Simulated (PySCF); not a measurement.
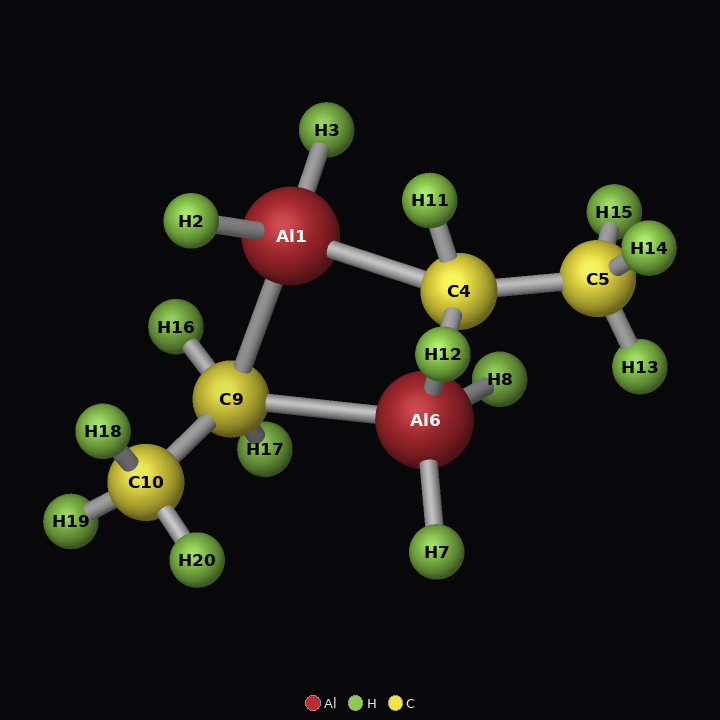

The geometry was computed by an optimisation with PBE0-D3(BJ)/def2-SVP. No frequency run is at hand to confirm it as a minimum. Properties computed with delta-SCF UKS SCAN, pcX-2 on the ionised atom (unc-x2c-TZVPall on a metal), pcseg-1 elsewhere, spin-free X2C (PySCF 2.14.0).

Give the core-electron binding energies (to vacuum; p and d levels without spin–orbit splitting) of Al1 1s, Al1 2p, C4 1s, C5 1s.

```csv
atom,level,binding energy (eV)
Al1,1s,1566.3
Al1,2p,80.1
C4,1s,290.5
C5,1s,291.0
```

The PySCF run behind this (20 atoms in its input) took 49 s on one thread of Arm Neoverse V1, with a peak memory of 0.72 GiB. The host was shared, so the time is rough.
